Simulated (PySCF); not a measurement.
## Excited-state calculation of Si2H6SO2

Si2H6SO2, computed with TDDFT CAM-B3LYP/def2-SVPD, vertical, IEF-PCM chloroform (non-equilibrium linear response), core orbitals frozen in the response (PySCF 2.14.0).

The geometry comes from this level: GFN2-xTB.

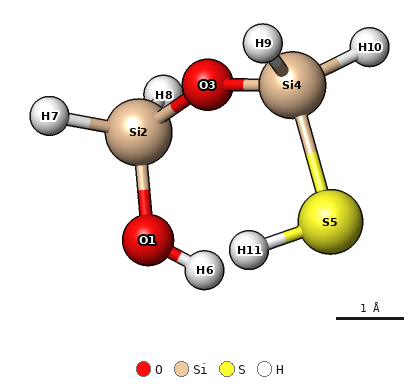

Figure 1. The structure as given in the input (ball-and-stick view, seen at a tilt; atoms are numbered from 1 in the order of the input). Bond lengths as drawn: H–O 0.96 Å, H–S 1.33 Å, H–Si 1.45 to 1.46 Å, O–Si 1.61 to 1.64 Å and S–Si 2.15 Å.

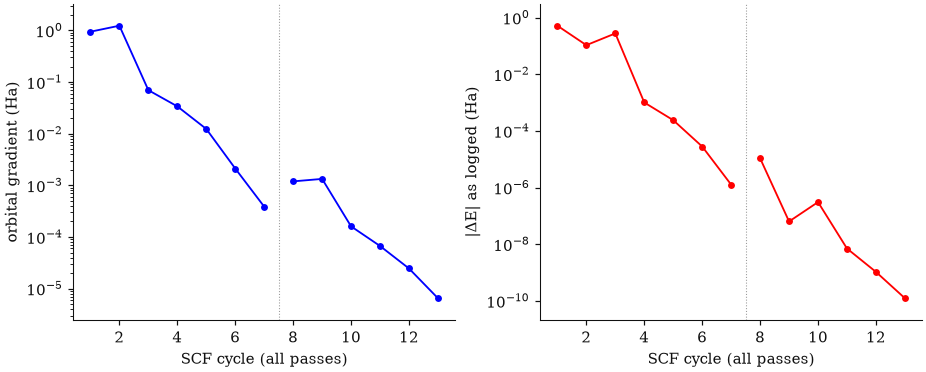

Figure 2. Convergence of the self-consistent field: orbital gradient and size of the energy change against the SCF cycle. The dotted line marks the change from a coarse to the final integration grid. The first 7 cycles use a coarse grid, the final grid takes over at cycle 8, and the field converges after 13 cycles in all.

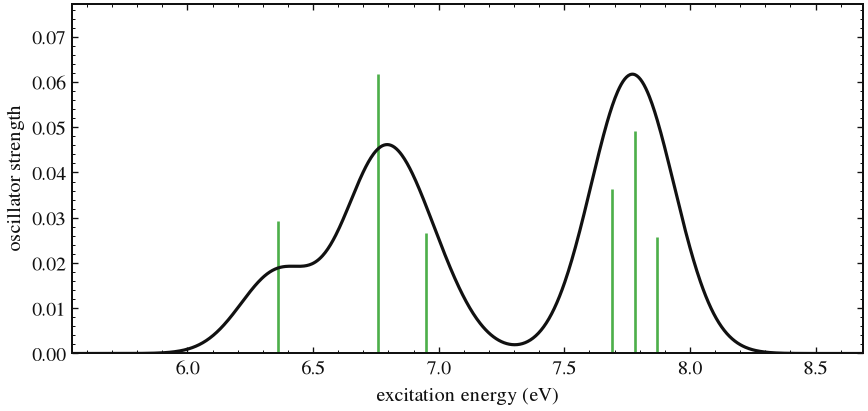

Figure 3. Computed excitations as sticks (degenerate states added up, dark ones marked on the axis), with a Gaussian envelope of 0.35 eV full width at half maximum, scaled to the tallest. Of the 6 states the lowest lies at 6.36 eV (f = 0.029); the strongest line is at 6.76 eV, or 183 nm (f = 0.062).

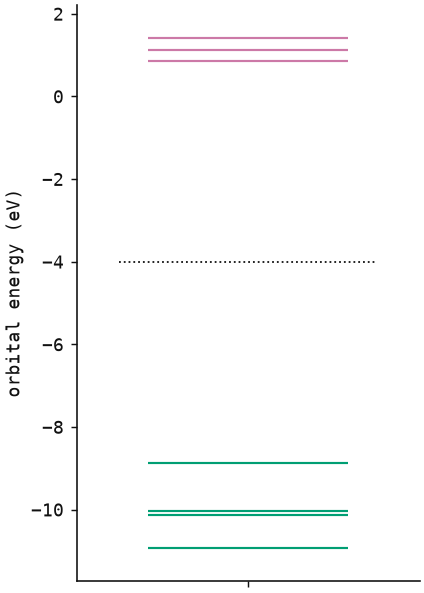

Figure 4. Orbital energies near the frontier; the dotted line parts filled from empty levels, and levels within 0.02 eV of each other stand side by side. Highest filled −8.87 eV, lowest empty 0.85 eV, 9.72 eV apart.

The input that produced these results follows, with the program's output.

## Input
```
{"job": {"xc": "CAM-B3LYP", "basis": "def2-SVPD", "nstates": 6, "ntriplets": 0, "solvent": "chloroform", "kind": "uv"}, "charge": 0, "multiplicity": 1}
O      1.749768     0.594626    -0.955395
Si     1.570960    -0.077708     0.503645
O     -0.011094    -0.329916     0.841878
Si    -1.561861    -0.439871     0.437208
S     -1.835289     0.396255    -1.529105
H      1.324173     0.254146    -1.740182
H      2.015395     0.956976     1.416299
H      2.169169    -1.402356     0.595052
H     -2.296546     0.356677     1.404406
H     -1.930042    -1.834658     0.288107
H     -1.189209     1.528499    -1.287876
```

The first line tells a small driver script what to run in PySCF; the rest is the geometry in Å.

Launched with:
```bash
OMP_NUM_THREADS=1 python <driver script> task.json out
```

## What the program printed
```
coarse grid: 10768 points
cycle   1  E = -1130.6436222396  dE =  5.162e-01  |g| = 9.450e-01  |ddm| = 4.627e+00
cycle   2  E = -1130.5373799694  dE =  1.062e-01  |g| = 1.235e+00  |ddm| = 2.337e+00
cycle   3  E = -1130.8131958059  dE = -2.758e-01  |g| = 6.972e-02  |ddm| = 1.090e+00
cycle   4  E = -1130.8142022329  dE = -1.006e-03  |g| = 3.387e-02  |ddm| = 1.579e-01
cycle   5  E = -1130.8144409511  dE = -2.387e-04  |g| = 1.237e-02  |ddm| = 5.805e-02
cycle   6  E = -1130.8144689938  dE = -2.804e-05  |g| = 2.119e-03  |ddm| = 1.528e-02
cycle   7  E = -1130.8144702577  dE = -1.264e-06  |g| = 3.869e-04  |ddm| = 5.007e-03
final grid: 90248 points
cycle   8  E = -1130.9573646698  dE = -1.077e-05  |g| = 1.194e-03  |ddm| = 3.394e-02
cycle   9  E = -1130.9573647332  dE = -6.340e-08  |g| = 1.333e-03  |ddm| = 3.938e-03
cycle  10  E = -1130.9573650395  dE = -3.063e-07  |g| = 1.606e-04  |ddm| = 1.188e-03
cycle  11  E = -1130.9573650465  dE = -7.036e-09  |g| = 6.695e-05  |ddm| = 5.183e-04
cycle  12  E = -1130.9573650476  dE = -1.051e-09  |g| = 2.455e-05  |ddm| = 1.511e-04
cycle  13  E = -1130.9573650477  dE = -1.235e-10  |g| = 6.511e-06  |ddm| = 3.557e-05
converged SCF energy = -1130.9573650477

Static polarisability (au): isotropic 92.972, principal 85.455 93.055 100.406

Singlet excitations
state   eV       nm        f      main configurations
  1   6.3595    195.0   0.02921   H->L 0.60, H->L+3 0.16
  2   6.7580    183.5   0.06172   H->L+2 0.55, H->L 0.17, H->L+1 0.10
  3   6.9506    178.4   0.02660   H->L+1 0.71, H->L+2 0.08
  4   7.6909    161.2   0.03643   H->L+3 0.32, H->L+5 0.16, H->L+2 0.13
  5   7.7816    159.3   0.04910   H-1->L+1 0.47, H-1->L 0.21
  6   7.8698    157.5   0.02571   H-2->L 0.21, H->L+5 0.19, H->L+3 0.18
```

## Key numbers

| quantity | value |
| --- | --- |
| outcome | converged |
| total energy | −1130.957365 hartree |
| HOMO | −8.87 eV |
| LUMO | 0.85 eV |
| dipole moment | 0.92 D |
| mean polarisability | 92.97 a.u. |
| lowest excitation | 6.36 eV |
| hardware | 1 CPU thread, shared host |
| wall time | 19 s |
| peak memory | 0.79 GiB |

Hardware used: one thread of Arm Neoverse V1. The machine was shared with other jobs.
